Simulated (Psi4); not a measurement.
Frequency calculation of CO2

The run: frequency calculation of CO2, SMILES O=C=O. Method and program: BLYP/def2-SVP, RKS, dispersion D4 (Psi4 1.11).

The geometry was optimised with BLYP/def2-SVP.

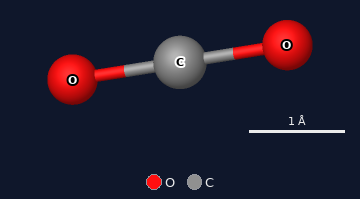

The structure (ball-and-stick view, seen at a tilt). Bond lengths as drawn: C–O 1.18 Å.

Results in brief

| quantity | value |
| --- | --- |
| outcome | converged |
| total energy | −188.428850 hartree |
| dispersion energy | −0.002313 hartree |
| basis functions | 42 |
| HOMO | −8.59 eV |
| LUMO | −0.16 eV |
| dipole moment | 0.00 D |
| hardware | 1 thread of Intel Xeon @ 2.50GHz (Skylake/Cascade Lake), 16 GiB of memory available, shared host |
| wall time | 38 s |
| peak memory | 0.47 GiB |

The input (run.py)
```python
import numpy as np
from ase.calculators.psi4 import Psi4
from ase import Atoms
from ase.vibrations import Vibrations

a = Atoms(['O', 'C', 'O'], positions=[
    [0.405213, -1.082003, 0.164015],
    [-0.008473, 0.011624, 0.031444],
    [-0.421107, 1.105717, -0.100038],
])
calc = Psi4(atoms=a, method='blyp-d4', basis='def2-SVP', memory='1600MB', num_threads=1, charge=0, multiplicity=1, label='psi4-calc')
a.calc = calc

vib = Vibrations(a, delta=0.01)
vib.run()
vib.summary()
```

Launch command:
```bash
python run.py
```

The program's output
```
gradient() will perform analytic gradient computation.

   => Loading Basis Set <=

    Name: DEF2-SVP
    Role: ORBITAL
    Keyword: BASIS

   => BLYP-D4(BJ,EEQ)ATM: Empirical Dispersion <=

        a1 =       0.444889
        a2 =       4.093301
       alp =      16.000000
        s6 =       1.000000
        s8 =       2.340767
        s9 =       1.000000
        ga =       3.000000
        gc =       2.000000
        wf =       6.000000

         ---------------------------------------------------------
                                   SCF
                              RKS Reference
                        1 Threads,   1525 MiB Core
         ---------------------------------------------------------

  ==> Geometry <==

    Molecular point group: c1
    Full point group: C1

    Geometry (in Angstrom), charge = 0, multiplicity = 1:

       Center              X                  Y                   Z               Mass
    ------------   -----------------  -----------------  -----------------  -----------------
         O            0.413303487713    -1.093796439853     0.128538985980    15.994914619570
         C           -0.000382512287    -0.000169439853    -0.004032014020    12.000000000000
         O           -0.413016512287     1.093923560147    -0.125514014020    15.994914619570

  Running in c1 symmetry.

  Rotational constants: A =  62819.60038  B =      0.38093  C =      0.38093 [cm^-1]
  Rotational constants: A = 1883284240.94582  B =  11420.04878  C =  11419.97953 [MHz]
  Nuclear repulsion =   57.588917118336923

  Charge       = 0
  Multiplicity = 1
  Electrons    = 22
  Nalpha       = 11
  Nbeta        = 11

  ==> Algorithm <==

  SCF Algorithm Type is DF.
  DIIS enabled.
  MOM disabled.
  Fractional occupation disabled.
  Guess Type is SAD.
  Energy threshold   = 1.00e-08
  Density threshold  = 1.00e-08
  Integral threshold = 1.00e-12

  ==> Primary Basis <==

  Basis Set: DEF2-SVP
    Blend: DEF2-SVP
    Number of shells: 18
    Number of basis functions: 42
    Number of Cartesian functions: 45
    Spherical Harmonics?: true
    Max angular momentum: 2

  ==> DFT Potential <==

   => LibXC <=

    Version 7.1.2

   => Composite Functional: BLYP-D4BJEEQATM <=

    BLYP GGA Exchange-Correlation Functional

    Deriv               =              1
    GGA                 =           TRUE
    Meta                =          FALSE

    Exchange Hybrid     =          FALSE
    MP2 Hybrid          =          FALSE

   => Exchange Functionals <=

    1.0000     XC_GGA_X_B88

   => Correlation Functionals <=

    1.0000     XC_GGA_C_LYP

   => LibXC Density Thresholds  <==

    XC_GGA_C_LYP:  1.00E-14
    XC_GGA_X_B88:  1.00E-15

   => Molecular Quadrature <=

    Radial Scheme          =       TREUTLER
    Pruning Scheme         =           NONE
    Nuclear Scheme         =       TREUTLER

    Blocking Scheme        =         OCTREE
    BS radius alpha        =              1
    Pruning alpha          =              1
    Radial Points          =             75
    Spherical Points       =            302
    Total Points           =          64546
    Total Blocks           =            549
    Max Points             =            256
    Max Functions          =             41
    Weights Tolerance      =       1.00E-15

   => Loading Basis Set <=

    Name: (DEF2-SVP AUX)
    Role: JKFIT
    Keyword: DF_BASIS_SCF

  ==> Integral Setup <==

  DFHelper Memory: AOs need 0.004 GiB; user supplied 1.046 GiB.
  SCF_SUBTYPE=INCORE selected. In-core MEM_DF algorithm will be used.
  Using in-core AOs.

  ==> MemDFJK: Density-Fitted J/K Matrices <==

    J tasked:                   Yes
    K tasked:                    No
    wK tasked:                   No
    Memory [MiB]:              1070
    Algorithm:                 Core
    Schwarz Cutoff:           1E-12
    Mask sparsity (%):       0.1134
    Fitting Condition:        1E-10

   => Auxiliary Basis Set <=

  Basis Set: (DEF2-SVP AUX)
    Blend: DEF2-UNIVERSAL-JKFIT
    Number of shells: 75
    Number of basis functions: 229
    Number of Cartesian functions: 275
    Spherical Harmonics?: true
    Max angular momentum: 4

  Cached 100.0% of DFT collocation blocks in 0.072 [GiB].

  Minimum eigenvalue in the overlap matrix is 9.2101309059E-03.
  Reciprocal condition number of the overlap matrix is 2.5634261465E-03.
    Using symmetric orthogonalization.

  ==> Pre-Iterations <==

  SCF Guess: Superposition of Atomic Densities via on-the-fly atomic UHF (no occupation information).

   -------------------------
    Irrep   Nso     Nmo
   -------------------------
     A         42      42
   -------------------------
    Total      42      42
   -------------------------

  ==> Iterations <==

                           Total Energy        Delta E     RMS |[F,P]|

   @DF-RKS iter SAD:  -188.10921970102851   -1.88109e+02   0.00000e+00
   @DF-RKS iter   1:  -188.27234877437041   -1.63129e-01   1.56724e-02 DIIS/ADIIS
   @DF-RKS iter   2:  -187.89919934082727    3.73149e-01   2.84941e-02 DIIS/ADIIS
   @DF-RKS iter   3:  -188.41994792811150   -5.20749e-01   3.21964e-03 DIIS/ADIIS
   @DF-RKS iter   4:  -188.42876410206188   -8.81617e-03   3.27740e-04 DIIS/ADIIS
   @DF-RKS iter   5:  -188.42878896665977   -2.48646e-05   2.73780e-04 DIIS/ADIIS
   @DF-RKS iter   6:  -188.42883934654822   -5.03799e-05   5.19484e-05 DIIS
   @DF-RKS iter   7:  -188.42884121366598   -1.86712e-06   4.29052e-06 DIIS
   @DF-RKS iter   8:  -188.42884122542620   -1.17602e-08   7.39431e-08 DIIS
   @DF-RKS iter   9:  -188.42884122542924   -3.04112e-12   1.00745e-08 DIIS
   @DF-RKS iter  10:  -188.42884122542944   -1.98952e-13   1.81704e-09 DIIS
  Energy and wave function converged.

  ==> Post-Iterations <==

   Electrons on quadrature grid:
      Ntotal   =   21.9999989662 ; deviation = -1.034e-06

    Orbital Energies [Eh]
    ---------------------

    Doubly Occupied:

       1A    -18.861566     2A    -18.861325     3A    -10.103199
       4A     -1.037290     5A     -1.002028     6A     -0.481432
       7A     -0.448484     8A     -0.448484     9A     -0.445089
      10A     -0.315753    11A     -0.315752

    Virtual:

      12A     -0.005815    13A     -0.005673    14A      0.028826
      15A      0.317520    16A      0.385497    17A      0.385514
      18A      0.407545    19A      0.696107    20A      0.763068
      21A      0.844924    22A      0.844929    23A      0.982752
      24A      1.031368    25A      1.031396    26A      1.183141
      27A      1.482987    28A      1.482988    29A      1.509505
      30A      1.509590    31A      1.512160    32A      2.475525
      33A      2.475526    34A      2.584153    35A      2.584153
      36A      2.668899    37A      2.671151    38A      2.695296
      39A      3.413950    40A      3.423077    41A      3.423307
      42A      3.733352

    Final Occupation by Irrep:
              A
    DOCC [    11 ]
    NA   [    11 ]
    NB   [    11 ]

  @DF-RKS Final Energy:  -188.42884122542944

   => Energetics <=

    Nuclear Repulsion Energy =             57.5889171183369228
    One-Electron Energy =                -371.2111231669822473
    Two-Electron Energy =                 147.6974390904752568
    DFT Exchange-Correlation Energy =     -22.5017607142665490
    Empirical Dispersion Energy =          -0.0023135529928103
    VV10 Nonlocal Energy =                  0.0000000000000000
    Total Energy =                       -188.4288412254294371

Computation Completed

Properties will be evaluated at   0.000000,   0.000000,   0.000000 [a0]

Properties computed using the SCF density matrix

 Multipole Moments:

 ------------------------------------------------------------------------------------
     Multipole            Electronic (a.u.)      Nuclear  (a.u.)        Total (a.u.)
 ------------------------------------------------------------------------------------

 L = 1.  Multiply by 2.5417464519 to convert [e a0] to [Debye]
 Dipole X            :         -0.0010605            0.0000014           -0.0010592
 Dipole Y            :          0.0014237            0.0000006            0.0014243
 Dipole Z            :         -0.0049092            0.0000145           -0.0048947
 Magnitude           :                                                    0.0052066

 ------------------------------------------------------------------------------------

	total time  =          2 seconds =       0.03 minutes

         ------------------------------------------------------------
                                   SCF GRAD
         ------------------------------------------------------------

  ==> Geometry <==

    Molecular point group: c1
    Full point group: C1

    Geometry (in Angstrom), charge = 0, multiplicity = 1:

       Center              X                  Y                   Z               Mass
    ------------   -----------------  -----------------  -----------------  -----------------
         O            0.413303487713    -1.093796439853     0.128538985980    15.994914619570
         C           -0.000382512287    -0.000169439853    -0.004032014020    12.000000000000
         O           -0.413016512287     1.093923560147    -0.125514014020    15.994914619570

  Nuclear repulsion =   57.588917118336923

  ==> Basis Set <==

  Basis Set: DEF2-SVP
    Blend: DEF2-SVP
    Number of shells: 18
    Number of basis functions: 42
    Number of Cartesian functions: 45
    Spherical Harmonics?: true
    Max angular momentum: 2

  ==> DFJKGrad: Density-Fitted SCF Gradients <==

    Gradient:                    1
    J tasked:                  Yes
    K tasked:                   No
    wK tasked:                  No
    Integrals threads:           1
    Memory [MiB]:             1144
    Schwarz Cutoff:          1E-12
    Fitting Condition:       1E-10

   => Auxiliary Basis Set <=

  Basis Set: (DEF2-SVP AUX)
    Blend: DEF2-UNIVERSAL-JKFIT
    Number of shells: 75
    Number of basis functions: 229
    Number of Cartesian functions: 275
    Spherical Harmonics?: true
    Max angular momentum: 4

  ==> DFT Potential <==

   => LibXC <=

    Version 7.1.2

   => Composite Functional: BLYP-D4BJEEQATM <=

    BLYP GGA Exchange-Correlation Functional

    Deriv               =              1
    GGA                 =           TRUE
    Meta                =          FALSE

    Exchange Hybrid     =          FALSE
    MP2 Hybrid          =          FALSE

   => Exchange Functionals <=

    1.0000     XC_GGA_X_B88

   => Correlation Functionals <=

    1.0000     XC_GGA_C_LYP

   => LibXC Density Thresholds  <==

    XC_GGA_C_LYP:  1.00E-14
    XC_GGA_X_B88:  1.00E-15

   => Molecular Quadrature <=

    Radial Scheme          =       TREUTLER
    Pruning Scheme         =           NONE
    Nuclear Scheme         =       TREUTLER

    Blocking Scheme        =         OCTREE
    BS radius alpha        =              1
    Pruning alpha          =              1
    Radial Points          =             75
    Spherical Points       =            302
    Total Points           =          64546
    Total Blocks           =            549
    Max Points             =            256
    Max Functions          =             41
    Weights Tolerance      =       1.00E-15

  -Total Gradient:
     Atom            X                  Y                   Z
    ------   -----------------  -----------------  -----------------
       1       -0.000007079060     0.000210734267     0.000633557429
       2       -0.000783621021     0.001691833268    -0.001508594109
       3        0.000790357938    -0.001903112204     0.000870128502

	total time  =          0 seconds =       0.00 minutes
```

Standard output
```
---------------------
  #    meV     cm^-1
---------------------
  0    1.4i     11.3i
  1    0.2i      2.0i
  2    0.2i      1.9i
  3    0.0i      0.4i
  4    0.2       1.8
  5   76.3     615.0
  6   76.3     615.4
  7  163.8    1320.9
  8  295.0    2379.5
---------------------
Zero-point energy: 0.306 eV
```

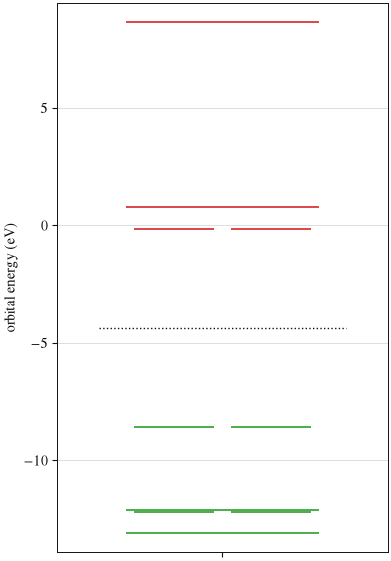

Orbital energies near the frontier; the dotted line parts filled from empty levels, and levels within 0.02 eV of each other stand side by side. Highest filled −8.59 eV, lowest empty −0.16 eV, 8.43 eV apart.
